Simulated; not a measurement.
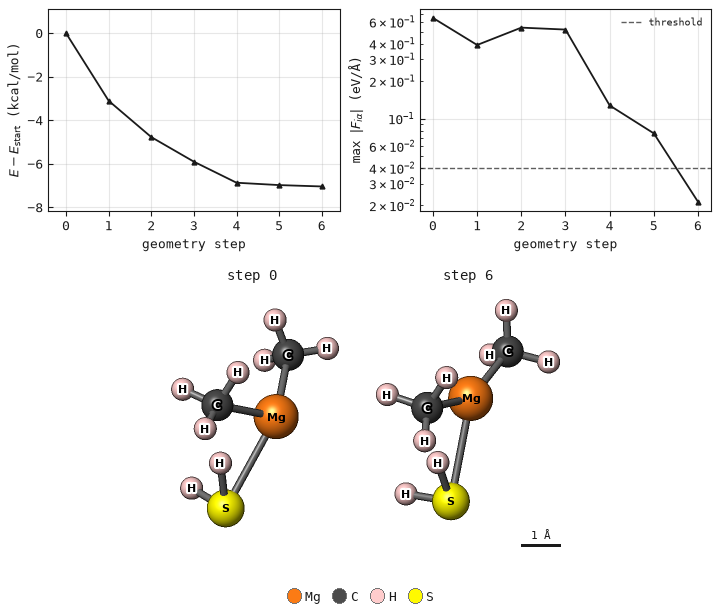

First and last geometry of a constrained relaxation of C₂H₈MgS, with the history of the run. A ball-and-stick model, seen from a free direction.

The reaction that was planned forms Mg1–S5, C2–H4 and breaks Mg1–C2, H4–S5 (atoms numbered from 1 in input order).

Computed with RKS PBE0-D4/def2-SVP.

Input file:
```yaml
crystal:
  periodic: [false, false, false]
  atoms:
    - {symbol: Mg, position_ang: [-0.678600, 0.280900, -0.567700]}
    - {symbol: C, position_ang: [0.509000, 1.100500, 1.140300]}
    - {symbol: C, position_ang: [-1.489200, -1.648600, -0.320400]}
    - {symbol: H, position_ang: [1.067600, 1.329700, -0.479500]}
    - {symbol: S, position_ang: [1.452500, 1.332500, -1.909000]}
    - {symbol: H, position_ang: [-0.342200, 1.052400, 1.834800]}
    - {symbol: H, position_ang: [0.973300, 2.070700, 1.322400]}
    - {symbol: H, position_ang: [1.215100, 0.329600, 1.467900]}
    - {symbol: H, position_ang: [-1.554800, -1.843000, 0.748600]}
    - {symbol: H, position_ang: [-2.473100, -1.820500, -0.750900]}
    - {symbol: H, position_ang: [-0.806500, -2.382900, -0.749600]}
    - {symbol: H, position_ang: [2.127000, 0.198700, -1.736600]}
basis:
  gaussian: {orbitals: def2-SVP}
hamiltonian: {xc: pbe0, dispersion: d4}
relax: {f_tol: 0.04, max_steps: 150, escape_saddle: false, constraints: [{distance: [0, 4]}, {distance: [1, 3]}, {distance: [0, 1]}, {distance: [3, 4]}]}
```

Launched with:
```bash
dft run in.yaml --threads 4 --pin off --events-out ev --progress --plain --max-ram 9574MiB
```

Did the run converge, and what did it change?

Answer. It converged. The energy falls by 7.03 kcal/mol in 6 geometry steps. Largest force component left free by the constraints: 0.65 eV/Å at the start, 0.021 eV/Å at the end. The atom that moves furthest after the best rigid fit is Mg1 (0.75 Å). Largest moves by element: Mg 0.75 Å, H 0.63 Å, S 0.31 Å, C 0.25 Å. Near-neighbour distances that change, for instance: S5–H12 1.330 → 1.351 Å, Mg1–C3 2.107 → 2.090 Å, C2–H7 1.091 → 1.104 Å, C2–H6 1.100 → 1.108 Å. Among the angles between lasting bonds that change: C2–Mg1–C3 116.8° → 150.3°, Mg1–C2–H6 93.2° → 98.3°, Mg1–C3–H10 116.5° → 111.4°. Cost: 13 s on 4 threads of Oxide Virtual Turin-like, on a shared host.

```csv
step,"E − E(0), kcal/mol","largest force component, eV/Å"
0,0.00,0.6464
1,-3.10,0.3915
2,-4.77,0.5402
3,-5.90,0.5210
4,-6.86,0.1276
5,-6.97,0.0760
6,-7.03,0.0214
```
